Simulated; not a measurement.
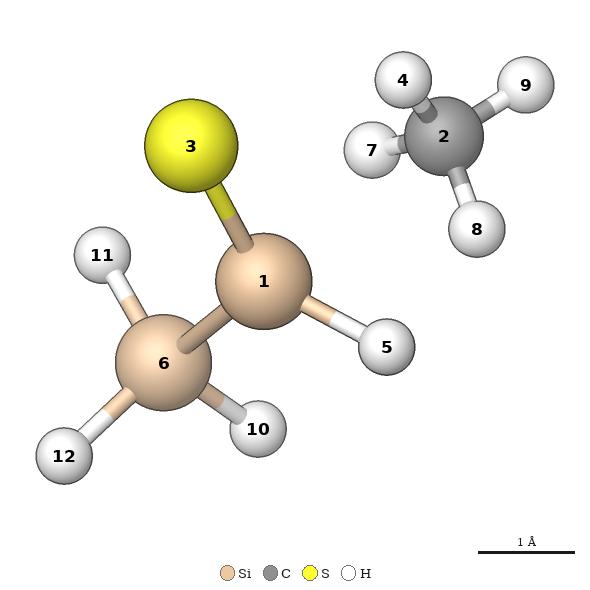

Numbered structure. The geometry was computed by an optimisation with PBE0-D4/def2-TZVP.

Estimate the angles S3–Si1–H5, S3–Si1–Si6, H5–Si1–Si6, Si1–Si6–H10, Si1–Si6–H11, Si1–Si6–H12.

| angle | degrees |
| --- | --- |
| S3–Si1–H5 | 122.6 |
| S3–Si1–Si6 | 123.5 |
| H5–Si1–Si6 | 113.8 |
| Si1–Si6–H10 | 110.5 |
| Si1–Si6–H11 | 108.8 |
| Si1–Si6–H12 | 108.1 |

Cost: the PBE0-D4/def2-TZVP run behind this (12 atoms in its input) took 66 s on 4 threads of Arm Neoverse V2. The host was shared with other jobs. The program was a development build.
